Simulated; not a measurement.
## Nudged elastic band, with input and output: C2H7BSi (part 2 of 2)

The same run, continued: C2H7BSi; RKS PBE/6-31G*. One setting was made poor on purpose. It belongs to a series of runs on one base structure; here: band between the two ends.

Geometry of the input (Å):
```
Si -0.9237  1.5353  -0.7964
B  -0.0033  -0.0066  0.0617
C  0.3105  -0.9349  1.2602
C  0.9737  -1.2012  -0.0990
H  -1.7624  1.0265  -1.9387
H  -1.8185  2.3493  0.0948
H  0.1007  2.4670  -1.3867
H  -0.4560  -1.6373  1.6145
H  0.9378  -0.5619  2.0809
H  0.6559  -2.0835  -0.6709
H  2.0505  -1.0096  -0.1999
```

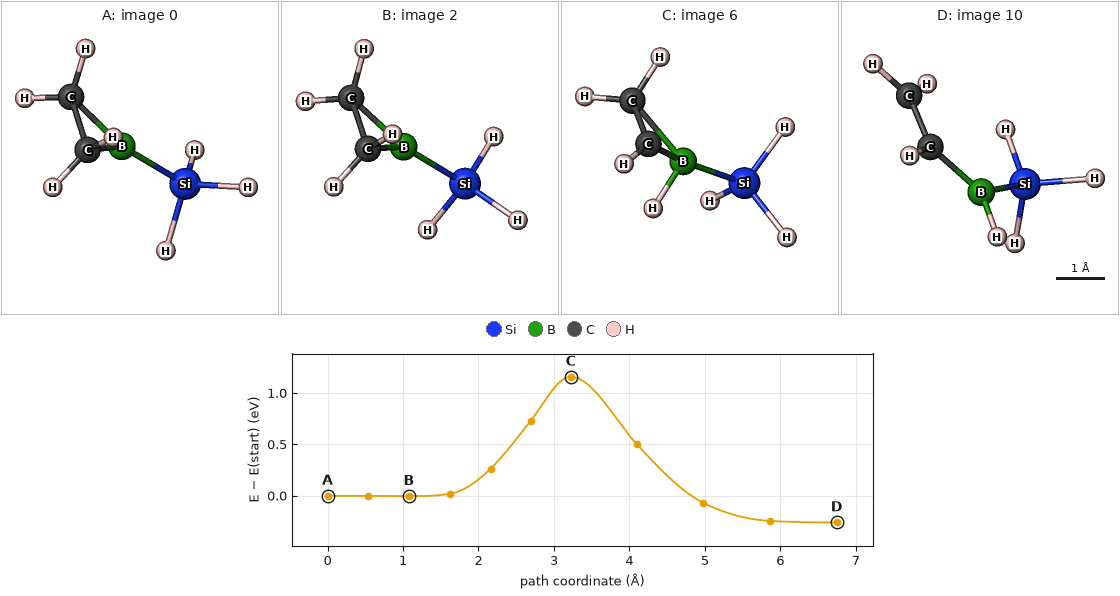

*Images of the last band (counted from 0; ball-and-stick, seen at a tilt) above the energy along the path; the line is a cubic interpolation that uses the forces.*

The highest image is number 6, 1.158 eV above the start and 1.418 eV above the end (the climbing image); the end lies 0.259 eV below the start. The path is 6.75 Å long. The band converged in 21 iterations.

```
Total energy: -10729.99943941 eV, -394.3202063436 hartree
Atom 0 at    -0.837875     1.405736    -0.836980 Å, force     0.000506    -0.002353     0.004998 eV/Å
Atom 1 at     0.305245    -0.061908    -0.151626 Å, force    -0.001950     0.004728    -0.007438 eV/Å
Atom 2 at     0.170283    -1.042698     1.211915 Å, force    -0.001464    -0.005003     0.005648 eV/Å
Atom 3 at     1.348549    -0.950682     0.386127 Å, force    -0.001405     0.006290    -0.006302 eV/Å
Atom 4 at    -2.163495     0.856729    -1.284292 Å, force     0.001307     0.000382    -0.001316 eV/Å
Atom 5 at    -1.107840     2.402863     0.255038 Å, force    -0.000217     0.000140     0.000578 eV/Å
Atom 6 at    -0.236139     2.141458    -2.000827 Å, force    -0.000345     0.000159     0.000207 eV/Å
Atom 7 at    -0.434901    -1.956530     1.320556 Å, force     0.000412     0.000458    -0.001424 eV/Å
Atom 8 at     0.146951    -0.380827     2.086442 Å, force     0.001549     0.001432    -0.001376 eV/Å
Atom 9 at     0.722539    -0.839018    -1.055101 Å, force     0.002332    -0.003332     0.003252 eV/Å
Atom 10 at     2.152083    -1.632023     0.089247 Å, force    -0.000725    -0.002901     0.003174 eV/Å
Dipole moment:     0.148602    -0.276637     0.026708 e Å
this run last wrote the band of iteration 21 to [file]; this run last wrote the band within `neb.f_tol` of iteration 17 to [file]
```

The last band as extended XYZ (Å, eV, eV/Å):
```
11
Properties=species:S:1:pos:R:3:forces:R:3 image=0 energy=-10731.15786
Si   -0.9237    1.5353   -0.7964    0.0015  -0.0033   0.0075
B    -0.0033   -0.0066    0.0617    0.0017  -0.0038  -0.0026
C     0.3105   -0.9349    1.2602   -0.0012   0.0007   0.0014
C     0.9737   -1.2012   -0.0990   -0.0005   0.0006  -0.0042
H    -1.7624    1.0265   -1.9387   -0.0031  -0.0007  -0.0039
H    -1.8185    2.3493    0.0948    0.0022  -0.0016   0.0001
H     0.1007    2.4670   -1.3867    0.0025   0.0034  -0.0027
H    -0.4560   -1.6373    1.6145   -0.0012  -0.0012   0.0002
H     0.9378   -0.5619    2.0809    0.0001   0.0016   0.0030
H     0.6559   -2.0835   -0.6709    0.0003   0.0026   0.0020
H     2.0505   -1.0096   -0.1999   -0.0024   0.0019  -0.0006
11
Properties=species:S:1:pos:R:3:forces:R:3 image=1 energy=-10731.15963
Si   -0.8989    1.5513   -0.7925    0.0006  -0.0001  -0.0003
B     0.0279    0.0085    0.0542   -0.0007  -0.0001   0.0003
C     0.2553   -0.9719    1.2315    0.0012   0.0009   0.0004
C     1.0333   -1.1648   -0.0783    0.0001  -0.0001  -0.0001
H    -1.9229    0.9681   -1.7330   -0.0013  -0.0004   0.0016
H    -1.6296    2.4646    0.1507    0.0017   0.0009   0.0005
H     0.0298    2.3932   -1.6233   -0.0007  -0.0005  -0.0020
H    -0.5229   -1.7026    1.4896   -0.0008  -0.0006  -0.0017
H     0.8047   -0.6248    2.1172   -0.0015  -0.0010   0.0007
H     0.7775   -2.0239   -0.7130    0.0010   0.0004  -0.0002
H     2.1113   -0.9546   -0.0827    0.0005   0.0006   0.0008
11
Properties=species:S:1:pos:R:3:forces:R:3 image=2 energy=-10731.16073
Si   -0.8830    1.5594   -0.7932   -0.0023   0.0065  -0.0010
B     0.0611    0.0161    0.0311   -0.0017  -0.0041  -0.0024
C     0.2035   -1.0056    1.1882    0.0002  -0.0013  -0.0010
C     1.0936   -1.1364   -0.0562   -0.0021  -0.0013  -0.0009
H    -2.0737    0.9693   -1.5070    0.0009  -0.0017   0.0010
H    -1.4145    2.5560    0.1985   -0.0004  -0.0004   0.0017
H    -0.0823    2.3104   -1.8195    0.0033  -0.0013   0.0008
H    -0.5855   -1.7532    1.3466    0.0021  -0.0015   0.0006
H     0.6697   -0.6914    2.1317   -0.0016   0.0035   0.0005
H     0.9133   -1.9743   -0.7430    0.0005   0.0012   0.0024
H     2.1632   -0.9072    0.0434    0.0011   0.0004  -0.0016
11
Properties=species:S:1:pos:R:3:forces:R:3 image=3 energy=-10731.13884
Si   -0.8773    1.5505   -0.7972   -0.0079   0.0272   0.0035
B     0.1303    0.0631    0.0479   -0.0222  -0.0264  -0.0304
C     0.1513   -1.0375    1.1382    0.0335   0.0023  -0.0039
C     1.1635   -1.0849   -0.0191   -0.0389  -0.0074   0.0094
H    -2.1727    0.9497   -1.2828    0.0027   0.0145   0.0026
H    -1.2306    2.6153    0.2029   -0.0135   0.0279  -0.0053
H    -0.2248    2.2114   -1.9781    0.0102   0.0143   0.0146
H    -0.6463   -1.7879    1.2187   -0.0124   0.0183  -0.0159
H     0.5574   -0.7584    2.1204    0.0250  -0.0373   0.0042
H     0.9830   -1.7960   -0.8375    0.0348  -0.1181   0.0296
H     2.2316   -0.9822    0.2071   -0.0113   0.0847  -0.0084
11
Properties=species:S:1:pos:R:3:forces:R:3 image=4 energy=-10730.89458
Si   -0.8706    1.5004   -0.8282   -0.0113   0.0681   0.0339
B     0.1882    0.0889    0.0708   -0.0539   0.0901   0.0975
C     0.1301   -1.0428    1.1357    0.0136  -0.0070  -0.0239
C     1.2248   -1.0239    0.0645   -0.1135  -0.0709  -0.1740
H    -2.1752    0.9003   -1.2830    0.0076   0.0324   0.0058
H    -1.1813    2.5180    0.2307   -0.0650   0.1267  -0.0318
H    -0.2461    2.1933   -2.0049    0.0095   0.0233   0.0099
H    -0.6003   -1.8572    1.2226   -0.1134   0.0780  -0.0441
H     0.4429   -0.6546    2.1186    0.1729  -0.1669  -0.0052
H     0.8642   -1.4372   -0.9023    0.1116  -0.4939   0.0113
H     2.2887   -1.2421    0.1961    0.0420   0.3201   0.1206
11
Properties=species:S:1:pos:R:3:forces:R:3 image=5 energy=-10730.42886
Si   -0.8589    1.4459   -0.8539   -0.0202   0.0639  -0.0499
B     0.2289    0.0321   -0.0046   -0.1443   0.1831   0.2675
C     0.1338   -1.0384    1.1606   -0.0634   0.0239  -0.0823
C     1.2857   -0.9804    0.1826   -0.1600  -0.0746  -0.3653
H    -2.1761    0.8720   -1.2946   -0.0166   0.0348  -0.0284
H    -1.1397    2.4219    0.2548   -0.0238   0.0587  -0.0442
H    -0.2488    2.1837   -2.0072    0.0014   0.0493  -0.0494
H    -0.5189   -1.9186    1.2408   -0.1831   0.1040  -0.1118
H     0.3009   -0.5373    2.1250    0.2911  -0.2583   0.0805
H     0.7956   -1.0755   -0.8954    0.1283  -0.4826   0.3217
H     2.2630   -1.4623    0.1123    0.1907   0.2979   0.0617
11
Properties=species:S:1:pos:R:3:forces:R:3 image=6 energy=-10729.99941
Si   -0.8379    1.4057   -0.8370    0.0005  -0.0024   0.0050
B     0.3052   -0.0619   -0.1516   -0.0019   0.0047  -0.0074
C     0.1703   -1.0427    1.2119   -0.0015  -0.0050   0.0056
C     1.3485   -0.9507    0.3861   -0.0014   0.0063  -0.0063
H    -2.1635    0.8567   -1.2843    0.0013   0.0004  -0.0013
H    -1.1078    2.4029    0.2550   -0.0002   0.0001   0.0006
H    -0.2361    2.1415   -2.0008   -0.0003   0.0002   0.0002
H    -0.4349   -1.9565    1.3206    0.0004   0.0005  -0.0014
H     0.1470   -0.3808    2.0864    0.0015   0.0014  -0.0014
H     0.7225   -0.8390   -1.0551    0.0023  -0.0033   0.0033
H     2.1521   -1.6320    0.0892   -0.0007  -0.0029   0.0032
11
Properties=species:S:1:pos:R:3:forces:R:3 image=7 energy=-10730.65428
Si   -0.7842    1.4050   -0.7876    0.0565  -0.0087   0.0775
B     0.5032   -0.0947   -0.4334    0.1995  -0.0275  -0.3007
C     0.2408   -1.0881    1.3703    0.0840  -0.0769   0.1635
C     1.3092   -0.9230    0.5202   -0.0369   0.0333   0.1340
H    -2.1089    0.8379   -1.2334    0.0553  -0.0110   0.0477
H    -1.0700    2.4111    0.2911    0.0133  -0.0002   0.0618
H    -0.2362    2.1448   -1.9799   -0.0157   0.0385   0.0578
H    -0.1999   -2.0581    1.6401    0.2466  -0.1219   0.2879
H    -0.2016   -0.2220    1.8666   -0.3575   0.1317  -0.2293
H     0.6210   -0.7426   -1.4493   -0.0964   0.1215  -0.4106
H     1.9919   -1.7271    0.2157   -0.1489  -0.0789   0.1106
11
Properties=species:S:1:pos:R:3:forces:R:3 image=8 energy=-10731.22565
Si   -0.7240    1.4101   -0.8271    0.0288   0.0012  -0.0044
B     0.5489   -0.1539   -0.6813    0.0100  -0.0259  -0.1464
C     0.2178   -1.0838    1.5063    0.0213  -0.0068   0.0885
C     1.1006   -0.9748    0.4786   -0.1198  -0.0219  -0.0128
H    -2.0709    0.8649   -1.2362    0.0210   0.0139  -0.0001
H    -0.9627    2.3276    0.3417    0.0432  -0.0465   0.0435
H    -0.2547    2.2512   -1.9821   -0.0162   0.0692   0.0167
H     0.1290   -1.9815    2.1297    0.1623   0.0228   0.2158
H    -0.4973   -0.2813    1.7203   -0.1527  -0.0471  -0.0844
H     0.7253   -0.6727   -1.7603    0.0631   0.0517  -0.1600
H     1.8535   -1.7628    0.3309   -0.0612  -0.0107   0.0436
11
Properties=species:S:1:pos:R:3:forces:R:3 image=9 energy=-10731.40282
Si   -0.7191    1.3509   -0.8757   -0.0037  -0.0071   0.0028
B     0.4893   -0.2770   -0.8449    0.0167   0.0006  -0.0183
C     0.2276   -0.9868    1.5831    0.0018   0.0022   0.0095
C     0.8785   -1.1045    0.3975   -0.0067   0.0041   0.0026
H    -2.0489    0.9606   -1.4714   -0.0017   0.0088  -0.0121
H    -1.0137    2.0096    0.4462   -0.0054  -0.0184   0.0073
H    -0.1508    2.4107   -1.7807    0.0041   0.0044   0.0097
H     0.4078   -1.6617    2.4301    0.0179   0.0192   0.0178
H    -0.5347   -0.2135    1.7399   -0.0068  -0.0040  -0.0028
H     0.8947   -0.6443   -1.9247    0.0042   0.0029  -0.0109
H     1.6347   -1.9009    0.3211   -0.0204  -0.0127  -0.0056
11
Properties=species:S:1:pos:R:3:forces:R:3 image=10 energy=-10731.41722
Si   -0.7605    1.3076   -0.8944    0.0012   0.0010  -0.0020
B     0.4174   -0.3418   -0.8701   -0.0052  -0.0053   0.0073
C     0.3236   -0.8950    1.6222    0.0018  -0.0031  -0.0033
C     0.7774   -1.1828    0.3750    0.0027   0.0045  -0.0024
H    -1.9106    1.1023   -1.8462    0.0050   0.0001   0.0037
H    -1.3545    1.7426    0.4198    0.0000   0.0009  -0.0002
H     0.0212    2.4807   -1.4279   -0.0032  -0.0039   0.0005
H     0.5846   -1.4966    2.5030   -0.0024   0.0014   0.0021
H    -0.3334   -0.0358    1.8044   -0.0003   0.0008   0.0001
H     0.8678   -0.6756   -1.9428    0.0035   0.0002  -0.0019
H     1.4323   -2.0626    0.2776   -0.0031   0.0033  -0.0039
```

Key numbers:

| quantity | value |
| --- | --- |
| outcome | converged |
| highest image above the start | 1.158 eV |
| highest image above the end | 1.418 eV |
| wall time | 8.5 min |
| peak memory | 0.15 GiB |

Remarks:

A deliberately poor setting: spring. Whether the highest image is a saddle point, and of what order, was not checked.

Hardware: one thread of Arm Neoverse V1. The host was shared with other jobs. The program was a development build.
